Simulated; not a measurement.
# CaZr2N3: from a guess to a relaxed structure

The task: take a trial cell of CaZr2N3 to zero force and stress.

Computed with an electronic-structure code (DFT PBE, scalar-relativistic, plane waves, PAW, unless a step's input says otherwise).

**1. Starting point**

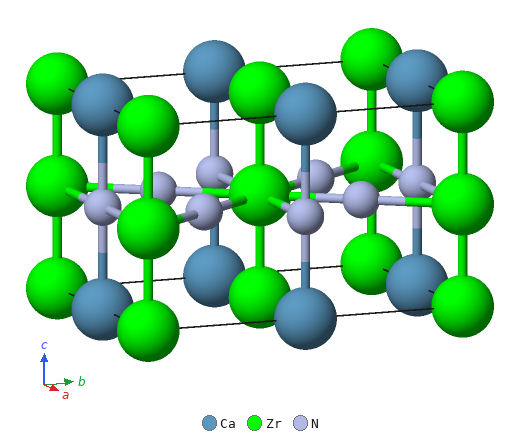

Start, viewed slightly off an axis; calcium blue, zirconium green, nitrogen light blue. Atoms on the faces are drawn again on the opposite ones. The cell drawn here is the conventional one.

Structure file:

```cif
data_structure
_symmetry_space_group_name_H-M 'P 1'
_symmetry_Int_Tables_number 1
_cell_length_a 4.4917
_cell_length_b 4.4917
_cell_length_c 4.4878
_cell_angle_alpha 90.000
_cell_angle_beta 90.000
_cell_angle_gamma 109.096
_cell_volume 85.56
loop_
_atom_site_label
_atom_site_type_symbol
_atom_site_fract_x
_atom_site_fract_y
_atom_site_fract_z
_atom_site_occupancy
Ca1 Ca 0.50000 0.50000 0.00000 1
Zr1 Zr 0.00000 0.00000 0.50000 1
Zr2 Zr 0.00000 0.00000 0.00000 1
N1 N 0.00000 0.50000 0.50000 1
N2 N 0.50000 0.00000 0.50000 1
N3 N 0.50000 0.50000 0.50000 1
```

A structure generator made this guess: random cell by space group and Wyckoff sites (Cmmm, No. 65). The dimensions are guesses.

**2. Probe: one point on a coarse mesh**

Input file input.yaml:

```yaml
crystal:
  lattice:
    - [2.6053035, -3.65898261, 0.0]
    - [2.6053035, 3.65898261, 0.0]
    - [0.0, 0.0, 4.48780142]
  atoms:
    - { symbol: Ca, position: [0.5, 0.5, 0.0] }
    - { symbol: Zr, position: [0.0, 0.0, 0.5] }
    - { symbol: Zr, position: [0.0, 0.0, 0.0] }
    - { symbol: "N", position: [0.0, 0.5, 0.5] }
    - { symbol: "N", position: [0.5, 0.0, 0.5] }
    - { symbol: "N", position: [0.5, 0.5, 0.5] }
basis:
  ecutwfc: 420
kpoints:
  mp_grid: { grid: [4, 4, 4] }
hamiltonian:
  xc: pbe
scf:
  occupations: { method: gaussian, width: 0.1 }
  lower_state_search: "off"
output:
  forces: true
  stress: true
  eigenvalues: true
```

Command:

```bash
$ dft run input.yaml --threads 1 --pin off --max-ram 2560MiB --backend cpu --events-out ev --progress --plain --runs-dir out
```

What it wrote, cut to the lines that bear on the results:

```text
[...]
SCF converged after 8 iterations
Free energy (F): -11326.190472 eV
[...]
E sigma→0 (E₀):  -11326.179803 eV
Entropy (-TS):   -0.021339 eV (-3.557 meV/atom)
Fermi energy:    12.148377 eV
[...]
--- Forces (eV/Å), atoms counted from 1 ---
  atom   1  Ca     0.00000000    -0.00000000     0.00000000
  atom   2  Zr     0.00000000    -0.00000000     0.00000000
  atom   3  Zr     0.00000000     0.00000000     0.00000000
  atom   4  N     -0.00000000    -0.00000000     0.00000000
  atom   5  N      0.00000000    -0.00000000     0.00000000
  atom   6  N     -0.00000000    -0.00000000     0.00000000
[...]
--- Stress (GPa, compression-positive) ---
       20.160434      -0.000000       0.000000
       -0.000000      -4.854375      -0.000000
        0.000000      -0.000000      43.843748
  P = ⅓ Tr σ = 19.7166 GPa (197.166 kbar)
--- Band table (eV; the first three rows and the last of 21) ---
[...]
```

It took 2.7 s on 1 thread of AMD EPYC 7R43 (Zen 3), shared host; peak memory 0.42 GiB.

Read-out: pressure 19.7 GPa, largest force 0.00 eV/Å, gap on this mesh none (metal). A guess like this is first relaxed loosely on the coarse mesh.

**3. Rough relaxation on the coarse mesh**

input.yaml, as its differences from that of step 2:

```diff
@@ -25 +25,6 @@
   eigenvalues: true
+relax:
+  adjacent_minimum: "off"
+  f_tol: 0.04
+  max_steps: 70
+  cell: { stress_tol: 0.4 }
```

Command:

```bash
$ dft run input.yaml --threads 1 --pin off --max-ram 2560MiB --backend cpu --events-out ev --progress --plain --runs-dir out
```

What it wrote:

```text
Warning: RAYON_NUM_THREADS=1 ignored (pool sized by the plan → 1); use --threads N
Engine: dft, x86_64-unknown-linux-gnu
Pseudopotentials: kind: paw
Pseudopotential: Ca, paw, valence charge 10, recommended cutoff 420 eV (normal), Ca.paw
Pseudopotential: Zr, paw, valence charge 12, recommended cutoff 420 eV (normal), Zr.paw
Pseudopotential: N, paw, valence charge 5, recommended cutoff 420 eV (normal), N.paw
Functional definition: PBE
  parameter kappa = 0.804
  parameter beta = 0.06672455060314922
  exchange = pbe_x(kappa = kappa, mu = beta*pi^2/3)
  correlation = pbe_c(beta = beta)
Crystal: 6 atoms, lattice volume = 85.562 Å³
Basis set: ecut = 420 eV, 1703 PW (Γ), exchange–correlation on 64×64×60 points (8 copies of the dense FFT grid, shifted against one another)
Bands: 31, of which v1, the nominal top of the filled ones, is band 25 counted from 1 (24 counted from 0)
Symmetry: 8 space group operations
Space group: Cmmm (ITA 65), of the structure as read, at distance tolerance 4.4e-5 Å
k-points: 21 of 64
Non-local potential: Ca, projectors of the file, l = 0: 3, l = 1: 2, l = 2: 2
Non-local potential: Zr, projectors of the file, l = 0: 3, l = 1: 2, l = 2: 2, l = 3: 2
Non-local potential: N, projectors of the file, l = 0: 2, l = 1: 2, l = 2: 1
PAW form: soft (Blöchl's): semilocal exchange-correlation on the pseudo side does not see the compensation charge
PAW one-centre angular grid: Ca, 110 points (default); XC on 64 Gauss nodes
PAW one-centre angular grid: Zr, 590 points (default); XC on 64 Gauss nodes
PAW one-centre angular grid: N, 110 points (default); XC on 64 Gauss nodes
Initial density: superposition of atomic densities (neutral atoms: chi_scale 0, normalization atom), corrected by the library's trained network
Initial wavefunctions: pseudopotential atomic-orbital guess
Functional: x = pbe(κ = 0.804, μ = 0.2195149727645171), c = pbe(β = 0.06672455060314922)
SCF iter   1: F=—  HF=-11326.211676 eV  |F-HF|=—  |Δ(HF+E_count)|=         —  Δρ=1.47e-2  dr2=1.50e-1  ethr=1.77e-3  ⟨swp⟩=7.1  Hψ=2989  notcnv=0
preconditioner: auto → Kerker (q_TF=auto, 2.486 Å⁻¹)  [metal: Δε(μ)=0.021 eV  Ē_g=9.646 eV  σ=0.100 eV  W_gap=0.11  n_scr=22 (ndim 8)  ℏωp=22.4 eV  f_vac=0.000  D(μ)=3.95/eV (n_scr^D=32)]
SCF iter   2: F=—  HF=-11326.195747 eV  |F-HF|=—  |Δ(HF+E_count)|=   1.59e-2  Δρ=8.44e-3  dr2=4.77e-2  ethr=3.06e-4  ⟨swp⟩=1.1  Hψ=821  notcnv=0
SCF iter   3: F=—  HF=-11326.191242 eV  |F-HF|=—  |Δ(HF+E_count)|=   4.51e-3  Δρ=1.90e-3  dr2=6.87e-3  ethr=9.74e-5  ⟨swp⟩=1.8  Hψ=714  notcnv=0
SCF iter   4: F=—  HF=-11326.190505 eV  |F-HF|=—  |Δ(HF+E_count)|=   7.37e-4  Δρ=8.25e-4  dr2=9.84e-4  ethr=1.40e-5  ⟨swp⟩=1.2  Hψ=636  notcnv=0
SCF iter   5: F=—  HF=-11326.190416 eV  |F-HF|=—  |Δ(HF+E_count)|=   8.86e-5  Δρ=2.79e-4  dr2=7.36e-5  ethr=2.01e-6  ⟨swp⟩=2.2  Hψ=820  notcnv=0
SCF iter   6: F=—  HF=-11326.190471 eV  |F-HF|=—  |Δ(HF+E_count)|=   5.52e-5  Δρ=6.21e-5  dr2=4.23e-6  ethr=1.50e-7  ⟨swp⟩=2.3  Hψ=1027  notcnv=0  defer=3
SCF iter   7: F=—  HF=-11326.190472 eV  |F-HF|=—  |Δ(HF+E_count)|=   9.25e-7  Δρ=2.18e-5  dr2=4.27e-7  ethr=8.64e-9  ⟨swp⟩=2.1  Hψ=935  notcnv=0  defer=3
SCF iter   8: F=-11326.190472 eV  HF=-11326.190472 eV  |F-HF|=3.59e-9  |Δ(HF+E_count)|=   4.41e-8  Δρ=3.37e-6  dr2=8.35e-9  ethr=2.04e-10  ⟨swp⟩=6.8  Hψ=2575  notcnv=0
SCF 1 converged in 8 iterations: F = -11326.190472 eV  dr2 = 8.35e-9
relax step   1: F+E_penalty+E_count = -11326.19047231 eV  Δ(F+E_penalty+E_count) = +0.000e0 eV  max|allowed force component| = 1.355e-29 eV/Å  Δτ_max = 0.0000 Å  P = +19.717 GPa  Ω = 85.562 Å³  (8 SCF iters, dr2 threshold 1.00e-7 eV, accepted)
Crystal: 6 atoms, lattice volume = 91.562 Å³
Basis set: ecut = 420 eV, 1771 PW (Γ), exchange–correlation on 64×64×60 points (8 copies of the dense FFT grid, shifted against one another)
Initial density: handed on by an earlier stage of this run
Initial wavefunctions: those handed on with the density
iter 1 solved again at ethr=1.41e-3 eV; its pass at ethr=3.10e-3 eV (dr2=6.92e-1 eV) is discarded
SCF iter   1: F=—  HF=-11327.469800 eV  |F-HF|=—  |Δ(HF+E_count)|=         —  Δρ=2.04e-2  dr2=6.98e-1  ethr=1.41e-3  ⟨swp⟩=1.0  Hψ=3345  notcnv=0
preconditioner: auto → Kerker (q_TF=auto, 2.458 Å⁻¹)  [metal: Δε(μ)=0.040 eV  Ē_g=9.504 eV  σ=0.100 eV  W_gap=0.22  n_scr=22 (ndim 8)  ℏωp=21.6 eV  f_vac=0.000  D(μ)=6.48/eV (n_scr^D=70)]
SCF iter   2: F=—  HF=-11327.409336 eV  |F-HF|=—  |Δ(HF+E_count)|=   6.05e-2  Δρ=9.85e-3  dr2=1.69e-1  ethr=1.41e-3  ⟨swp⟩=1.0  Hψ=651  notcnv=0
SCF iter   3: F=—  HF=-11327.387487 eV  |F-HF|=—  |Δ(HF+E_count)|=   2.18e-2  Δρ=2.46e-3  dr2=1.22e-2  ethr=3.44e-4  ⟨swp⟩=1.0  Hψ=651  notcnv=0
SCF iter   4: F=—  HF=-11327.385980 eV  |F-HF|=—  |Δ(HF+E_count)|=   1.51e-3  Δρ=9.05e-4  dr2=1.25e-3  ethr=2.49e-5  ⟨swp⟩=1.1  Hψ=770  notcnv=0
SCF iter   5: F=—  HF=-11327.385892 eV  |F-HF|=—  |Δ(HF+E_count)|=   8.76e-5  Δρ=3.09e-4  dr2=1.58e-4  ethr=2.56e-6  ⟨swp⟩=2.4  Hψ=924  notcnv=0
SCF iter   6: F=—  HF=-11327.385666 eV  |F-HF|=—  |Δ(HF+E_count)|=   2.26e-4  Δρ=1.24e-4  dr2=1.34e-5  ethr=3.23e-7  ⟨swp⟩=2.0  Hψ=953  notcnv=0
SCF iter   7: F=-11327.385665 eV  HF=-11327.385665 eV  |F-HF|=2.53e-7  |Δ(HF+E_count)|=   6.23e-7  Δρ=1.93e-5  dr2=5.12e-7  ethr=1.22e-9  ⟨swp⟩=4.6  Hψ=2974  notcnv=0
SCF 2 converged in 7 iterations: F = -11327.385665 eV  dr2 = 5.12e-7
relax step   2: F+E_penalty+E_count = -11327.38566501 eV  Δ(F+E_penalty+E_count) = -1.195e0 eV  max|allowed force component| = 2.892e-30 eV/Å  Δτ_max = 0.0000 Å  P = +10.208 GPa  Ω = 91.562 Å³  energy of the carried Pulay correction = -1.261e-2 eV  (7 SCF iters, dr2 threshold 6.00e-7 eV, accepted)
Crystal: 6 atoms, lattice volume = 96.104 Å³
Basis set: ecut = 420 eV, 1875 PW (Γ), exchange–correlation on 64×64×60 points (8 copies of the dense FFT grid, shifted against one another)
iter 1 solved again at ethr=2.19e-3 eV; its pass at ethr=3.10e-3 eV (dr2=1.07e0 eV) is discarded
SCF iter   1: F=—  HF=-11328.338503 eV  |F-HF|=—  |Δ(HF+E_count)|=         —  Δρ=2.61e-2  dr2=1.07e0  ethr=2.19e-3  ⟨swp⟩=1.0  Hψ=3762  notcnv=0
preconditioner: auto → Kerker (q_TF=auto, 2.439 Å⁻¹)  [metal: Δε(μ)=0.007 eV  Ē_g=6.205 eV  σ=0.100 eV  W_gap=0.04  n_scr=22 (ndim 8)  ℏωp=18.9 eV  f_vac=0.000  D(μ)=8.90/eV (n_scr^D=112)]
SCF iter   2: F=—  HF=-11328.241521 eV  |F-HF|=—  |Δ(HF+E_count)|=   9.70e-2  Δρ=1.24e-2  dr2=2.75e-1  ethr=2.19e-3  ⟨swp⟩=1.0  Hψ=651  notcnv=0
SCF iter   3: F=—  HF=-11328.198979 eV  |F-HF|=—  |Δ(HF+E_count)|=   4.25e-2  Δρ=2.84e-3  dr2=1.70e-2  ethr=5.60e-4  ⟨swp⟩=1.7  Hψ=768  notcnv=0  defer=1
SCF iter   4: F=—  HF=-11328.195873 eV  |F-HF|=—  |Δ(HF+E_count)|=   3.11e-3  Δρ=7.90e-4  dr2=8.18e-4  ethr=3.46e-5  ⟨swp⟩=1.9  Hψ=800  notcnv=0  defer=1
SCF iter   5: F=—  HF=-11328.195816 eV  |F-HF|=—  |Δ(HF+E_count)|=   5.72e-5  Δρ=3.32e-4  dr2=8.69e-5  ethr=1.67e-6  ⟨swp⟩=2.2  Hψ=899  notcnv=0  defer=1
SCF iter   6: F=—  HF=-11328.195429 eV  |F-HF|=—  |Δ(HF+E_count)|=   3.87e-4  Δρ=8.84e-5  dr2=1.14e-5  ethr=1.77e-7  ⟨swp⟩=2.0  Hψ=878  notcnv=0  defer=1
SCF iter   7: F=—  HF=-11328.195429 eV  |F-HF|=—  |Δ(HF+E_count)|=   6.09e-7  Δρ=3.11e-5  dr2=1.16e-6  ethr=2.34e-8  ⟨swp⟩=1.8  Hψ=706  notcnv=0  defer=1
SCF iter   8: F=-11328.195429 eV  HF=-11328.195429 eV  |F-HF|=3.47e-8  |Δ(HF+E_count)|=   2.33e-8  Δρ=7.82e-6  dr2=7.24e-8  ethr=1.22e-9  ⟨swp⟩=7.2  Hψ=2596  notcnv=0
SCF 3 converged in 8 iterations: F = -11328.195429 eV  dr2 = 7.24e-8
relax step   3: F+E_penalty+E_count = -11328.19542921 eV  Δ(F+E_penalty+E_count) = -8.098e-1 eV  max|allowed force component| = 2.183e-29 eV/Å  Δτ_max = 0.0000 Å  P = +4.197 GPa  Ω = 96.104 Å³  energy of the carried Pulay correction = -2.184e-2 eV  (8 SCF iters, dr2 threshold 6.00e-7 eV, accepted)
[... 13 lines left out ...]
relax step   4: F+E_penalty+E_count = -11328.55893164 eV  Δ(F+E_penalty+E_count) = -3.635e-1 eV  max|allowed force component| = 1.104e-29 eV/Å  Δτ_max = 0.0000 Å  P = +1.547 GPa  Ω = 98.416 Å³  energy of the carried Pulay correction = -2.638e-2 eV  (8 SCF iters, dr2 threshold 6.00e-7 eV, accepted)
[... 12 lines left out ...]
relax step   5: F+E_penalty+E_count = -11328.66802584 eV  Δ(F+E_penalty+E_count) = -1.091e-1 eV  max|allowed force component| = 9.046e-29 eV/Å  Δτ_max = 0.0000 Å  P = -0.253 GPa  Ω = 99.598 Å³  energy of the carried Pulay correction = -2.846e-2 eV  (7 SCF iters, dr2 threshold 6.00e-7 eV, accepted)
[... 13 lines left out ...]
relax step   6: F+E_penalty+E_count = -11328.66974416 eV  Δ(F+E_penalty+E_count) = -1.718e-3 eV  max|allowed force component| = 4.470e-30 eV/Å  Δτ_max = 0.0000 Å  P = +0.077 GPa  Ω = 99.258 Å³  energy of the carried Pulay correction = -2.787e-2 eV  (6 SCF iters, dr2 threshold 6.00e-7 eV, accepted)
[... 12 lines left out ...]
relax step   7: F+E_penalty+E_count = -11328.87456564 eV  Δ(F+E_penalty+E_count) = -2.048e-1 eV  max|allowed force component| = 1.012e-29 eV/Å  Δτ_max = 0.0000 Å  P = +2.075 GPa  Ω = 99.258 Å³  stress off target by 3.08e0 GPa  SCF on the basis re-selected at this cell (its energy is not comparable with the rows above)  (7 SCF iters)
[... 12 lines left out ...]
relax step   8: F+E_penalty+E_count = -11328.89972170 eV  Δ(F+E_penalty+E_count) = -2.516e-2 eV  max|allowed force component| = 6.968e-30 eV/Å  Δτ_max = 0.0000 Å  P = +0.504 GPa  Ω = 100.818 Å³  energy of the carried Pulay correction = -2.818e-3 eV  (6 SCF iters, dr2 threshold 6.00e-7 eV, accepted)
[... 12 lines left out ...]
relax step   9: F+E_penalty+E_count = -11328.90011118 eV  Δ(F+E_penalty+E_count) = -3.895e-4 eV  max|allowed force component| = 6.048e-30 eV/Å  Δτ_max = 0.0000 Å  P = -0.006 GPa  Ω = 101.380 Å³  energy of the carried Pulay correction = -3.915e-3 eV  (6 SCF iters, dr2 threshold 6.00e-7 eV, accepted)
iter 1 solved again at ethr=1.37e-6 eV; its pass at ethr=3.10e-3 eV (dr2=6.69e-4 eV) is discarded
SCF iter   1: F=—  HF=-11328.904645 eV  |F-HF|=—  |Δ(HF+E_count)|=         —  Δρ=1.47e-4  dr2=5.45e-6  ethr=1.37e-6  ⟨swp⟩=2.2  Hψ=4497  notcnv=0
preconditioner: auto → Kerker (q_TF=auto, 2.417 Å⁻¹)  [metal: Δε(μ)=0.023 eV  Ē_g=6.029 eV  σ=0.100 eV  W_gap=0.13  n_scr=26 (ndim 8)  ℏωp=18.4 eV  f_vac=0.000  D(μ)=6.18/eV (n_scr^D=64)]
SCF iter   2: F=—  HF=-11328.904855 eV  |F-HF|=—  |Δ(HF+E_count)|=   2.09e-4  Δρ=7.54e-5  dr2=1.11e-6  ethr=1.11e-8  ⟨swp⟩=2.0  Hψ=1145  notcnv=0
SCF iter   3: F=—  HF=-11328.904866 eV  |F-HF|=—  |Δ(HF+E_count)|=   1.14e-5  Δρ=8.87e-6  dr2=6.24e-8  ethr=2.26e-9  ⟨swp⟩=2.0  Hψ=907  notcnv=0
SCF iter   4: F=—  HF=-11328.904866 eV  |F-HF|=—  |Δ(HF+E_count)|=   4.27e-8  Δρ=2.79e-6  dr2=9.11e-9  ethr=1.27e-10  ⟨swp⟩=2.0  Hψ=846  notcnv=0
iter 5 did not close the SCF: its close was put off for the readings that it lacked (scf_convergence_deferred on its scf_iter line)
SCF iter   5: F=-11328.904866 eV  HF=-11328.904866 eV  |F-HF|=9.06e-10  |Δ(HF+E_count)|=   1.29e-9  Δρ=8.63e-7  dr2=1.27e-9  ethr=1.86e-11  ⟨swp⟩=1.0  Hψ=652  notcnv=0
SCF iter   6: F=-11328.904866 eV  HF=-11328.904866 eV  |F-HF|=9.09e-11  |Δ(HF+E_count)|=  6.73e-11  Δρ=2.74e-7  dr2=1.16e-10  ethr=2.60e-12  ⟨swp⟩=2.1  Hψ=1932  notcnv=0
SCF 10 converged in 6 iterations: F = -11328.904866 eV  dr2 = 1.16e-10
relax step  10: F+E_penalty+E_count = -11328.90486610 eV  Δ(F+E_penalty+E_count) = -4.755e-3 eV  max|allowed force component| = 8.945e-30 eV/Å  Δτ_max = 0.0000 Å  P = +0.009 GPa  Ω = 101.380 Å³  stress off target by 6.50e-2 GPa  SCF on the basis re-selected at this cell (its energy is not comparable with the rows above)  (6 SCF iters)
basis re-selected at this cell: Δ(F+E_penalty+E_count) = -4.755e-3 eV, ΔP = +0.015 GPa vs the last step (what re-selecting the basis moved, of the pressure what is left beyond the Pulay correction that the steps carried, after the strain that the cell walked since its last selection, with what the two solves' SCF thresholds leave and, on support functions, any second-order correction that the steps lacked; it is no measure of the basis error at this ecutwfc). This SCF's stress stands 6.50e-2 GPa from its target on what of the cell is left free (relax.cell.stress_tol is 4.00e-1 GPa) and its largest allowed force component is 8.94e-30 eV/Å (relax.f_tol is 4.00e-2 eV/Å): within both
SCF converged after 6 iterations
Free energy (F): -11328.904866 eV
Harris-Foulkes:  -11328.904866 eV  (|F-HF|=9.09e-11)
Internal energy: -11328.873996 eV  (E = F + TS)
E sigma→0 (E₀):  -11328.889431 eV
Entropy (-TS):   -0.030870 eV (-5.145 meV/atom)
Fermi energy:    9.805471 eV
--- Per-component energies (eV) ---
  E_band       = -358.369197
  E_kinetic    = 1317.618201
  E_local      = -2710.893256  (includes V_loc(G=0)·N_el)
  E_nonlocal   = 367.633522
  E_hartree    = 860.775521
  E_xc         = -635.648647
  E_vxc        = -775.247157  (∫ρ·V_xc dr)
  E_paw        = -7145.019741  (= ΣΔE_a)
  E_vpaw       = -279.031915  (= ΣTr[D̂ρ^β])
  E_aug_tail   = 0.000285  (compensation charges beyond the density's cutoff)
  E_ewald      = -3383.339881
  E_smearing   = -0.030870  (= −TS)
  E_closure    = -0.000000  (closes the sum)
  Σ components = -11328.904866   (vs F -11328.904866, Δ=0.00e0)
--- Forces (eV/Å), atoms counted from 1 ---
  atom   1  Ca     0.00000000     0.00000000     0.00000000
  atom   2  Zr    -0.00000000     0.00000000     0.00000000
  atom   3  Zr     0.00000000     0.00000000     0.00000000
  atom   4  N      0.00000000    -0.00000000     0.00000000
  atom   5  N      0.00000000     0.00000000     0.00000000
  atom   6  N      0.00000000     0.00000000     0.00000000
  max |Σ_I F_I| component: 5.52e-30 eV/Å
--- Stress (GPa, compression-positive) ---
        0.044364       0.000000       0.000000
        0.000000      -0.065009      -0.000000
        0.000000      -0.000000       0.047215
  P = ⅓ Tr σ = 0.0089 GPa (0.089 kbar)
--- Band table (eV; the first three rows and the last of 21) ---
  k-point 0: bands = ["-39.2600", "-37.9782", "-30.7483", "-18.2393", "-17.4217", "-17.4214", "-16.0881", "-16.0875", "-15.3671", "-11.9014", "-11.9008", "-11.5736", "-5.0135", "-3.0706", "-0.6047", "5.5955", "5.5995", "6.5555", "7.0995", "8.1856", "8.5430", "8.7073", "8.7120", "8.7787", "9.1201", "9.1289", "9.5206", "10.1640", "12.5715", "13.5946", "13.5967"]
  k-point 1: bands = ["-39.2432", "-38.0009", "-30.7483", "-17.9086", "-17.4100", "-17.4097", "-16.1037", "-16.1030", "-15.7933", "-11.9011", "-11.9006", "-11.5867", "-4.9606", "-3.0645", "-0.5705", "5.5479", "5.5514", "5.6767", "7.7064", "8.2523", "8.9199", "8.9256", "9.0107", "9.4942", "9.4954", "9.5962", "9.8177", "10.0719", "12.3877", "13.3062", "13.3088"]
  k-point 2: bands = ["-39.2257", "-38.0242", "-30.7482", "-17.3981", "-17.3978", "-17.3391", "-16.4558", "-16.1196", "-16.1189", "-11.9009", "-11.9003", "-11.5997", "-4.9073", "-3.0583", "-0.5351", "5.2458", "5.5047", "5.5080", "7.3544", "8.5354", "8.9629", "8.9722", "9.6800", "10.2100", "10.3927", "11.0109", "11.0164", "11.0893", "11.0912", "11.4984", "12.2012"]
  k-point 20: bands = ["-39.2243", "-38.0223", "-30.7471", "-17.4203", "-17.4199", "-17.3355", "-16.4490", "-16.1967", "-16.1963", "-11.9127", "-11.9122", "-11.5920", "-2.9985", "-2.6458", "-2.6423", "5.9994", "6.2327", "6.7824", "6.7881", "7.6256", "8.5060", "9.3159", "9.3248", "9.5968", "9.6440", "9.9062", "10.3059", "10.3060", "11.6054", "11.6099", "12.0420"]
--- Relaxed structure (8 steps of the walk, 8 accepted, 2 SCFs on fresh bases) ---
  F+E_penalty+E_count = -11328.90486610 eV   max|allowed force component| = 8.945e-30 eV/Å   (the final SCF, on the basis selected at the relaxed cell)
  cell:  # Å, volume = 101.3798 Å³
    - [3.121327281873019, -3.126109860887233, -5.523899237729868e-34]
    - [3.121327281873019, 3.126109860887233, -4.724291962588557e-34]
    - [-8.826581436907548e-34, 4.903656353837526e-35, 5.194909630786194]
  atoms:
    - { symbol: Ca, position: [0.5, 0.5, 2.1382117680737565e-50] }
    - { symbol: Zr, position: [2.262521081781657e-34, -2.3366746291735996e-34, 0.5000000000000001] }
    - { symbol: Zr, position: [-1.3704042458104251e-34, -7.0259114612097235e-34, 0.0] }
    - { symbol: N, position: [-5.551115123125783e-17, 0.5, 0.5000000000000001] }
    - { symbol: N, position: [0.5, -5.551115123125783e-17, 0.5000000000000001] }
    - { symbol: N, position: [0.5, 0.5, 0.5000000000000001] }
```

It took 28 s on 1 thread of AMD EPYC 7R43 (Zen 3), shared host; peak memory 0.45 GiB.

Step by step:

```
step  E - E(step 1) (eV/cell)  largest force component (eV/Å)  pressure (GPa)  volume (Å³)
   1                   0.0000                          0.0000           19.72        85.56
   2                  -1.1952                          0.0000           10.21        91.56
   3                  -2.0050                          0.0000            4.20        96.10
   4                  -2.3685                          0.0000            1.55        98.42
   5                  -2.4776                          0.0000           -0.25        99.60
   6                  -2.4793                          0.0000            0.08        99.26
   7                  -2.6841                          0.0000            2.08        99.26
   8                  -2.7092                          0.0000            0.50       100.82
   9                  -2.7096                          0.0000           -0.01       101.38
  10                  -2.7144                          0.0000            0.01       101.38
```

Step 1 is the start. Steps 7, 10 each repeat the geometry before them on a plane-wave basis chosen anew, so the energy can jump there without any move.

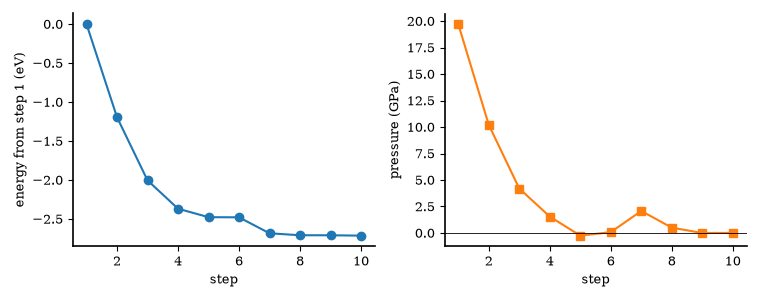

Energy and pressure along the relaxation.

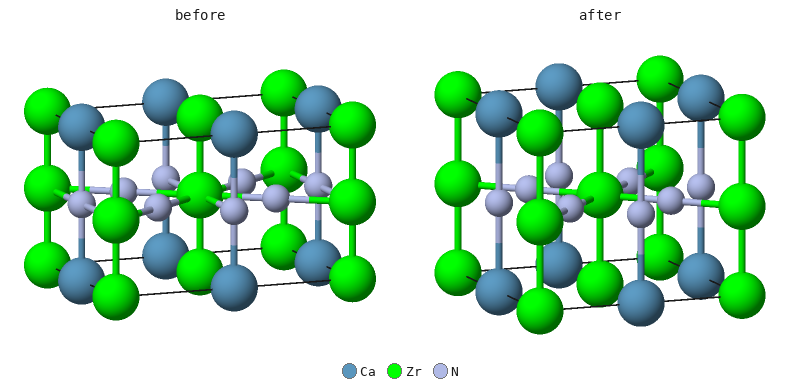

The structure before (left) and after (right) the relaxation, drawn at the same scale.

Lengths and angles in the start's conventional setting:

|  | before | after | change |
| --- | --- | --- | --- |
| a (Å) | 5.211 | 6.243 | +19.8 % |
| b (Å) | 7.318 | 6.252 | -14.6 % |
| c (Å) | 4.488 | 5.195 | +15.8 % |
| volume (Å³/atom) | 14.26 | 16.90 | +18.5 % |
| shortest distance (Å) | 2.244 | 2.209 | -1.6 % |
| space group (0.01 Å) | Cmmm | Cmmm | same |

The run keeps the 8 symmetry operations of the start, so it could not have lowered the symmetry.

[end of part 1 of 2]
